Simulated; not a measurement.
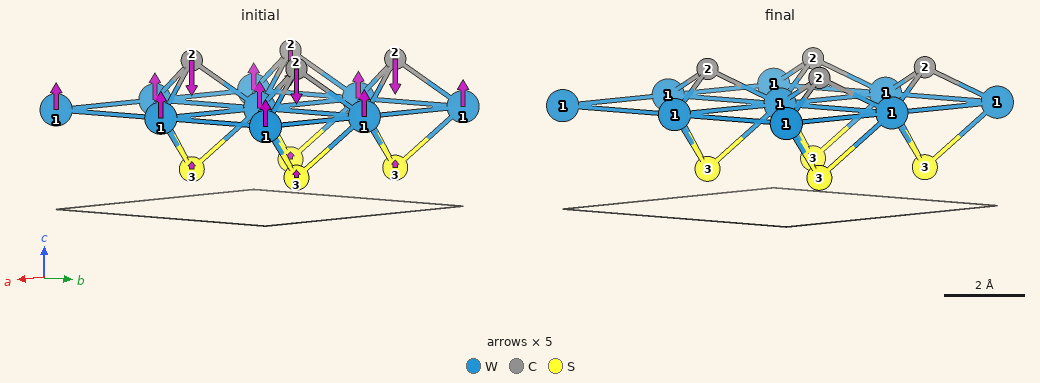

The structure of a free-standing layer of WCS (a generated structure, set up in P3m1) (coarse preliminary run) before (left) and after (right) a relaxation, at one scale. The purple arrows give the displacements (the part carried along by the change of the cell is left out), magnified 5 times.

A ball-and-stick model of the 2 × 2 repeat of the cell, outlined in the plane, without the vacuum, seen from a free direction.

Method: DFT PBE, scalar-relativistic, plane waves, PAW. Set-up: plane-wave cutoff 420 eV; k-point mesh 6 × 6 × 1; occupations gaussian; smearing width 0.1 eV; no spin polarisation; cell and atoms relaxed; force threshold 0.04 eV/Å; at most 70 steps.

### Describe what moved and what it gained.

The atom that moves furthest relative to the cell and the layer's centre is C2 (0.18 Å along the normal (−c)). By element the largest moves are C 0.18 Å, W 0.14 Å, S 0.04 Å. In the plane the drawn cell goes a 5.942 → 6.347 Å (+6.8 %), b 5.942 → 6.347 Å (+6.8 %). Near-neighbour distances that change, for instance: W1–W1 2.971 → 3.174 Å, W1–S3 2.309 → 2.464 Å, W1–C2 2.114 → 2.045 Å. Bond angles that change, for instance: W1–C2–W1 89.3° → 101.8°. Over 4 accepted moves (6 points after the start) the energy falls by 369 meV per atom. Largest force component: 7 eV/Å at the start, 0.00074 eV/Å at the end. At 2 points the geometry stayed and the basis and grid were re-selected for the new cell (energy shift of 3.5 meV per atom at most each time). The program noted that it reset the height of the cell.

Run time: the PBE cell relaxation behind this (3 atoms in its input) took 51 s on one thread of Arm Neoverse N1, with a peak memory of 0.42 GiB. Launch command: `dft run input.yaml --threads 1 --pin off --max-ram 2048MiB --backend cpu --events-out ev --progress --plain --runs-dir out`. The host was shared, and the program was a development build.
